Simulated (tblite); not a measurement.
## Geometry relaxation, with input and output: C$_{2}$H$_{8}$O$_{2}$SSi$_{2}$

- system: C$_{2}$H$_{8}$O$_{2}$SSi$_{2}$
- method: GFN2-xTB geometry optimisation, gas phase (tblite 0.8.0)

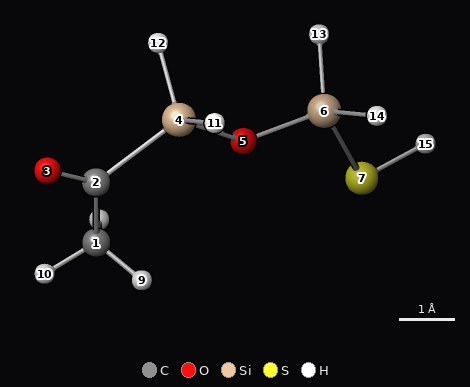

Figure 1. The input geometry (ball-and-stick view, seen at a tilt; atoms are numbered from 1 in the order of the input).

**Input**
```
{"job": {"xc": "GFN2-xTB", "basis": "xTB", "kind": "relax"}, "charge": 0, "multiplicity": 1}
C     -2.465300    -0.295800    -0.692800
C     -2.093900     0.932700     0.079300
O     -2.871100     1.789900     0.448700
Si    -0.270900     1.160400     0.547800
O      0.708800    -0.077400     0.031300
Si     2.300900    -0.486800     0.078300
S      2.539000    -2.336300    -0.956800
H     -1.948300    -0.301400    -1.649700
H     -2.233100    -1.199300    -0.121400
H     -3.555600    -0.276700    -0.877000
H     -0.107700     1.232800     2.030200
H      0.268700     2.415200    -0.003500
H      3.121000     0.548500    -0.581100
H      2.745800    -0.660400     1.482600
H      3.857400    -2.437600    -0.768300
```

The first line tells a small driver script what to run in tblite; the rest is the geometry in Å.

Machine: 1 CPU thread, shared host.

Run as:
```bash
OMP_NUM_THREADS=1 python <driver script> task.json out
```

**What the program printed**
```
step      E/eV     max force
  0    -634.11458    1.428
  1    -634.17189    0.729
  2    -634.19902    0.739
  3    -634.20838    0.514
  4    -634.21452    0.277
  5    -634.22091    0.170
  6    -634.22377    0.167
  7    -634.23005    0.176
  8    -634.23318    0.131
  9    -634.23538    0.122
 10    -634.23677    0.120
 11    -634.23799    0.120
 12    -634.23896    0.082
 13    -634.23979    0.076
 14    -634.24058    0.073
 15    -634.24157    0.100
 16    -634.24282    0.118
 17    -634.24413    0.101
 18    -634.24518    0.099
 19    -634.24604    0.109
 20    -634.24694    0.128
 21    -634.24811    0.139
 22    -634.24959    0.120
 23    -634.25100    0.100
 24    -634.25204    0.067
 25    -634.25284    0.077
 26    -634.25372    0.089
 27    -634.25481    0.087
 28    -634.25611    0.090
 29    -634.25767    0.111
 30    -634.25959    0.161
 31    -634.26191    0.170
 32    -634.26454    0.141
 33    -634.26744    0.121
 34    -634.27074    0.134
 35    -634.27425    0.167
 36    -634.27784    0.188
 37    -634.28204    0.178
 38    -634.28731    0.165
 39    -634.29108    0.394
 40    -634.29012    0.321
 41    -634.29825    0.147
 42    -634.30058    0.131
 43    -634.30390    0.138
 44    -634.30549    0.140
 45    -634.30745    0.111
 46    -634.30999    0.136
 47    -634.31276    0.098
 48    -634.31449    0.089
 49    -634.31574    0.086
 50    -634.31678    0.159
 51    -634.31828    0.126
 52    -634.31956    0.080
 53    -634.32009    0.054
 54    -634.32042    0.042
 55    -634.32067    0.034
 56    -634.32067    0.034
 57    -634.32074    0.041
 58    -634.32083    0.020
 59    -634.32090    0.024
 60    -634.32096    0.015
 61    -634.32098    0.010
 62    -634.32100    0.012
 63    -634.32102    0.015
 64    -634.32103    0.011
 65    -634.32104    0.007
 66    -634.32105    0.006
 67    -634.32106    0.006
 68    -634.32106    0.005
 69    -634.32106    0.003
```

**Trajectory as extended XYZ (Å, eV, eV/Å), 12 frames, from step=0 to step=69**
```
15
Properties=species:S:1:pos:R:3:forces:R:3 step=0 energy=-634.11458
C    -2.4653   -0.2958   -0.6928   -1.2190   0.1300  -0.0090
C    -2.0939    0.9327    0.0793    0.0280   0.0160   0.1440
O    -2.8711    1.7899    0.4487    0.1630  -0.4860  -0.2940
Si   -0.2709    1.1604    0.5478    1.3140   0.0020   0.5590
O     0.7088   -0.0774    0.0313    0.2730   0.2950   0.1670
Si    2.3009   -0.4868    0.0783   -0.2160   0.5470   0.4050
S     2.5390   -2.3363   -0.9568    0.0350  -0.0730  -0.0400
H    -1.9483   -0.3014   -1.6497    0.1370  -0.1010   0.1410
H    -2.2331   -1.1993   -0.1214    0.1910   0.2530  -0.1700
H    -3.5556   -0.2767   -0.8770    0.3780  -0.1220  -0.0290
H    -0.1077    1.2328    2.0302   -0.1480  -0.1050  -0.5010
H     0.2687    2.4152   -0.0035   -0.1310  -0.2150  -0.0320
H     3.1210    0.5485   -0.5811   -0.3000  -0.2370   0.0870
H     2.7458   -0.6604    1.4826   -0.2530   0.0210  -0.4240
H     3.8574   -2.4376   -0.7683   -0.2520   0.0750  -0.0040
15
Properties=species:S:1:pos:R:3:forces:R:3 step=6 energy=-634.22377
C    -2.4957   -0.2900   -0.6944   -0.0170  -0.1020  -0.0440
C    -2.0630    0.9117    0.0856   -0.1160   0.0360  -0.0420
O    -2.8477    1.7655    0.4348    0.1580   0.0180   0.0500
Si   -0.2192    1.1646    0.5689    0.0670   0.0080   0.0780
O     0.7358   -0.0560    0.0442    0.0020   0.0390   0.0130
Si    2.3027   -0.4727    0.0895   -0.0140   0.1000   0.0760
S     2.5196   -2.3200   -0.9511   -0.0640  -0.0840  -0.0620
H    -1.9443   -0.3124   -1.6307    0.0140  -0.0200  -0.0790
H    -2.2179   -1.1804   -0.1367   -0.0040  -0.0890   0.0190
H    -3.5706   -0.2844   -0.8874    0.1400   0.0270   0.0380
H    -0.1150    1.2184    2.0251   -0.0070  -0.0370  -0.0080
H     0.2669    2.4082   -0.0193    0.0040  -0.0070  -0.0520
H     3.0935    0.5414   -0.5833    0.0010   0.0790  -0.0690
H     2.7190   -0.6607    1.4683   -0.0420  -0.0130   0.0780
H     3.8315   -2.4252   -0.7660   -0.1220   0.0440   0.0030
15
Properties=species:S:1:pos:R:3:forces:R:3 step=12 energy=-634.23896
C    -2.4799   -0.3028   -0.6987   -0.0150  -0.0010  -0.0030
C    -2.0392    0.9020    0.0814   -0.0060  -0.0650  -0.0190
O    -2.8082    1.7650    0.4420   -0.0270  -0.0260  -0.0270
Si   -0.2068    1.1708    0.5794   -0.0120  -0.0170  -0.0160
O     0.7467   -0.0406    0.0525   -0.0070  -0.0330  -0.0140
Si    2.3096   -0.4558    0.0998    0.0030  -0.0240  -0.0120
S     2.4744   -2.3089   -0.9531   -0.0370   0.0660   0.0320
H    -1.9414   -0.3287   -1.6448    0.0250  -0.0120   0.0320
H    -2.2157   -1.2015   -0.1427    0.0290   0.0280  -0.0230
H    -3.5532   -0.2842   -0.8846    0.0360   0.0180   0.0190
H    -0.1180    1.2033    2.0336    0.0110   0.0250   0.0390
H     0.2671    2.4025   -0.0379    0.0190   0.0550   0.0060
H     3.0810    0.5602   -0.6010    0.0110  -0.0070   0.0340
H     2.6958   -0.6628    1.4880    0.0150   0.0260  -0.0210
H     3.7833   -2.4106   -0.7665   -0.0460  -0.0310  -0.0270
15
Properties=species:S:1:pos:R:3:forces:R:3 step=18 energy=-634.24518
C    -2.4602   -0.3159   -0.7028    0.0200   0.0130   0.0180
C    -2.0266    0.8873    0.0780    0.0430   0.0260   0.0050
O    -2.8073    1.7443    0.4286   -0.0240   0.0080   0.0070
Si   -0.1997    1.1742    0.5823   -0.0270   0.0390   0.0070
O     0.7383   -0.0472    0.0501    0.0130   0.0820   0.0370
Si    2.3067   -0.4394    0.1078   -0.0120  -0.0370  -0.0240
S     2.4196   -2.2849   -0.9494   -0.0230  -0.0350  -0.0260
H    -1.9207   -0.3447   -1.6476   -0.0020   0.0100  -0.0010
H    -2.1969   -1.2159   -0.1513    0.0120  -0.0100   0.0160
H    -3.5330   -0.2772   -0.8755   -0.0210  -0.0750  -0.0610
H    -0.1117    1.2147    2.0399    0.0170   0.0120  -0.0300
H     0.2719    2.4153   -0.0296    0.0000  -0.0430   0.0340
H     3.0888    0.5705   -0.5873   -0.0010   0.0170   0.0170
H     2.7003   -0.6448    1.4920    0.0120   0.0220   0.0180
H     3.7261   -2.4283   -0.7877   -0.0070  -0.0280  -0.0180
15
Properties=species:S:1:pos:R:3:forces:R:3 step=25 energy=-634.25284
C    -2.4314   -0.3342   -0.7063    0.0190   0.0000  -0.0090
C    -2.0223    0.8795    0.0737    0.0080   0.0370   0.0290
O    -2.8193    1.7252    0.4154   -0.0390   0.0050  -0.0040
Si   -0.2042    1.1961    0.5944    0.0280   0.0300   0.0150
O     0.7448   -0.0138    0.0660   -0.0230  -0.0090  -0.0040
Si    2.3038   -0.4342    0.1122    0.0020   0.0300   0.0110
S     2.3384   -2.2750   -0.9591   -0.0010   0.0010   0.0040
H    -1.8877   -0.3573   -1.6477    0.0590   0.0100  -0.0180
H    -2.1612   -1.2300   -0.1521    0.0340  -0.0060   0.0280
H    -3.5014   -0.3209   -0.8980   -0.0440  -0.0250  -0.0070
H    -0.0950    1.2409    2.0489   -0.0400   0.0050   0.0090
H     0.2844    2.4330   -0.0069   -0.0370   0.0160  -0.0080
H     3.0940    0.5848   -0.5575    0.0260  -0.0080  -0.0690
H     2.7117   -0.6117    1.4955    0.0050  -0.0710   0.0290
H     3.6411   -2.4743   -0.8311    0.0030  -0.0150  -0.0080
15
Properties=species:S:1:pos:R:3:forces:R:3 step=31 energy=-634.26191
C    -2.3865   -0.3478   -0.7095    0.0200  -0.0380   0.0040
C    -2.0258    0.8851    0.0749   -0.0900  -0.0430  -0.0430
O    -2.8558    1.7057    0.3995    0.0490  -0.0140   0.0020
Si   -0.2107    1.2357    0.6151   -0.0750  -0.0530  -0.0250
O     0.7501    0.0308    0.0910    0.0660   0.0430   0.0430
Si    2.3057   -0.4156    0.1228   -0.0010  -0.0170  -0.0030
S     2.2528   -2.2550   -0.9600    0.0230  -0.0130  -0.0050
H    -1.8165   -0.3601   -1.6377    0.0060   0.0140   0.0320
H    -2.0952   -1.2288   -0.1401    0.0510   0.0120   0.0130
H    -3.4556   -0.3957   -0.9280    0.1290   0.1010   0.0450
H    -0.1125    1.2747    2.0714   -0.0360   0.0140  -0.0100
H     0.2669    2.4729    0.0078   -0.0280   0.0300  -0.0020
H     3.1106    0.5793   -0.5794   -0.0500  -0.0880   0.0480
H     2.7211   -0.6377    1.5050   -0.0250   0.0070  -0.1190
H     3.5470   -2.5355   -0.8854   -0.0380   0.0470   0.0210
15
Properties=species:S:1:pos:R:3:forces:R:3 step=37 energy=-634.28204
C    -2.2183   -0.4037   -0.7077    0.0120   0.0880   0.0370
C    -2.0254    0.8696    0.0673    0.1110   0.0030   0.0100
O    -2.9310    1.6256    0.3429    0.0220  -0.1140  -0.0640
Si   -0.2575    1.3377    0.6630    0.0430   0.0700   0.0450
O     0.7972    0.1952    0.1946   -0.0460  -0.0170  -0.0350
Si    2.2958   -0.3949    0.1309   -0.0840  -0.1320  -0.0840
S     1.9853   -2.2016   -0.9712   -0.0760  -0.0720  -0.0690
H    -1.5942   -0.3710   -1.6010   -0.0320  -0.0010   0.0470
H    -1.8634   -1.2368   -0.0989   -0.0780   0.0430  -0.0670
H    -3.2632   -0.5351   -0.9825    0.0320  -0.0760   0.0120
H    -0.2016    1.3784    2.1183   -0.0430   0.0310   0.0600
H     0.1778    2.5879    0.0520   -0.0310   0.0480  -0.0100
H     3.1333    0.5207   -0.6192    0.0690   0.0310  -0.0150
H     2.7327   -0.7069    1.4771    0.0720   0.0010   0.0700
H     3.2282   -2.6571   -1.0181    0.0290   0.0960   0.0620
15
Properties=species:S:1:pos:R:3:forces:R:3 step=43 energy=-634.30390
C    -2.0507   -0.4425   -0.6996    0.0250  -0.0120  -0.0190
C    -1.9885    0.8490    0.0603   -0.0140  -0.0180   0.0140
O    -2.9714    1.5234    0.2783    0.0660  -0.0040  -0.0020
Si   -0.2816    1.4427    0.7195   -0.0080   0.0300  -0.0100
O     0.8523    0.3577    0.2933   -0.0340   0.0140  -0.0020
Si    2.2570   -0.4108    0.1153   -0.0410  -0.0180  -0.0190
S     1.7189   -2.1684   -0.9999    0.0900   0.0370   0.0250
H    -1.3924   -0.3796   -1.5621    0.0290   0.0220  -0.0670
H    -1.6646   -1.2421   -0.0722   -0.0180  -0.0410   0.0430
H    -3.0652   -0.6637   -1.0175   -0.0510  -0.0410  -0.0130
H    -0.3142    1.4798    2.1774    0.0320   0.0360   0.0030
H     0.0712    2.7076    0.0813    0.0210  -0.0070   0.0470
H     3.1486    0.4418   -0.6589   -0.0180  -0.0700   0.0000
H     2.7452   -0.7807    1.4359    0.0070  -0.0260  -0.0440
H     2.9307   -2.7062   -1.1036   -0.0870   0.0980   0.0440
15
Properties=species:S:1:pos:R:3:forces:R:3 step=50 energy=-634.31678
C    -1.8816   -0.5009   -0.7027   -0.0640   0.0420   0.0220
C    -1.9269    0.8008    0.0491   -0.1080   0.0290  -0.0360
O    -2.9548    1.4218    0.2196   -0.0120  -0.0760  -0.0360
Si   -0.3075    1.5358    0.7709    0.0510  -0.0650  -0.0490
O     0.9134    0.5287    0.3979    0.1450  -0.0640  -0.0020
Si    2.1954   -0.4025    0.1104   -0.0510   0.0350   0.0070
S     1.4407   -2.0764   -1.0034    0.0780  -0.0350  -0.0070
H    -1.1979   -0.3997   -1.5455   -0.0400  -0.0250   0.0420
H    -1.4754   -1.2710   -0.0473   -0.0190   0.0130  -0.0520
H    -2.8737   -0.7892   -1.0539    0.1140   0.0200   0.0310
H    -0.3953    1.5851    2.2245    0.0280   0.0240   0.0270
H    -0.0109    2.8097    0.1263    0.0170   0.0140   0.0260
H     3.1357    0.3380   -0.7146   -0.0170   0.0200  -0.0210
H     2.7314   -0.8699    1.3783   -0.0250  -0.0060   0.0220
H     2.6031   -2.7021   -1.1622   -0.0970   0.0740   0.0280
15
Properties=species:S:1:pos:R:3:forces:R:3 step=56 energy=-634.32067
C    -1.8644   -0.5061   -0.7014    0.0180  -0.0150  -0.0120
C    -1.9272    0.7961    0.0452    0.0290  -0.0130  -0.0120
O    -2.9629    1.4032    0.2075   -0.0270  -0.0080  -0.0060
Si   -0.3054    1.5379    0.7717   -0.0180  -0.0030   0.0040
O     0.9355    0.5496    0.4150   -0.0050   0.0160   0.0110
Si    2.1937   -0.4014    0.1108    0.0220  -0.0080   0.0010
S     1.4029   -2.0584   -1.0010   -0.0290   0.0070   0.0000
H    -1.1790   -0.4084   -1.5417    0.0040   0.0270   0.0010
H    -1.4534   -1.2764   -0.0508   -0.0150   0.0140   0.0150
H    -2.8459   -0.8065   -1.0602   -0.0220   0.0030   0.0120
H    -0.3909    1.6026    2.2271    0.0130  -0.0100  -0.0080
H    -0.0108    2.8200    0.1414    0.0100  -0.0030  -0.0060
H     3.1293    0.3312   -0.7266    0.0010   0.0070  -0.0080
H     2.7226   -0.8813    1.3772   -0.0030  -0.0060   0.0050
H     2.5514   -2.6939   -1.1665    0.0220  -0.0060   0.0020
15
Properties=species:S:1:pos:R:3:forces:R:3 step=62 energy=-634.32100
C    -1.8640   -0.5067   -0.7027    0.0010   0.0020   0.0030
C    -1.9272    0.7951    0.0433   -0.0030   0.0060   0.0050
O    -2.9649    1.3995    0.2054   -0.0090   0.0030   0.0000
Si   -0.3063    1.5375    0.7711   -0.0020   0.0000   0.0020
O     0.9372    0.5512    0.4170    0.0030   0.0030   0.0030
Si    2.1947   -0.4010    0.1111    0.0070  -0.0030   0.0000
S     1.4020   -2.0581   -1.0008   -0.0070   0.0090   0.0040
H    -1.1783   -0.4045   -1.5421   -0.0040  -0.0080   0.0010
H    -1.4554   -1.2747   -0.0482    0.0030   0.0000  -0.0050
H    -2.8477   -0.8056   -1.0579    0.0020  -0.0010  -0.0050
H    -0.3884    1.6001    2.2265    0.0040  -0.0070  -0.0040
H    -0.0089    2.8187    0.1402    0.0040  -0.0020  -0.0040
H     3.1289    0.3324   -0.7279   -0.0040   0.0000   0.0010
H     2.7220   -0.8827    1.3780   -0.0020  -0.0020  -0.0040
H     2.5517   -2.6930   -1.1656    0.0070  -0.0010   0.0020
15
Properties=species:S:1:pos:R:3:forces:R:3 step=69 energy=-634.32106
C    -1.8643   -0.5062   -0.7024   -0.0010   0.0000  -0.0010
C    -1.9286    0.7959    0.0435    0.0020   0.0000   0.0000
O    -2.9669    1.3994    0.2052    0.0020   0.0000   0.0000
Si   -0.3066    1.5374    0.7706    0.0010  -0.0010   0.0000
O     0.9387    0.5524    0.4186    0.0000  -0.0010   0.0000
Si    2.1953   -0.4005    0.1115    0.0000   0.0000   0.0000
S     1.4015   -2.0570   -1.0002    0.0010   0.0030   0.0010
H    -1.1789   -0.4053   -1.5420   -0.0010   0.0010   0.0010
H    -1.4551   -1.2743   -0.0483   -0.0020   0.0020   0.0000
H    -2.8476   -0.8056   -1.0585   -0.0010  -0.0020   0.0000
H    -0.3865    1.5971    2.2261   -0.0010  -0.0010   0.0000
H    -0.0072    2.8175    0.1384    0.0000  -0.0010  -0.0010
H     3.1283    0.3333   -0.7285   -0.0010  -0.0010   0.0020
H     2.7219   -0.8841    1.3778    0.0010   0.0000  -0.0030
H     2.5517   -2.6920   -1.1642   -0.0010   0.0010   0.0020
```

**Results in brief**

```json
{"quantity": "outcome", "value": "converged"}
{"quantity": "total energy", "value": "−634.3211 eV"}
{"quantity": "wall time", "value": "0.53 s"}
{"quantity": "peak memory", "value": "0.19 GiB"}
```

Hardware used: one thread of Intel Xeon Platinum 8581C. The machine was shared with other jobs.
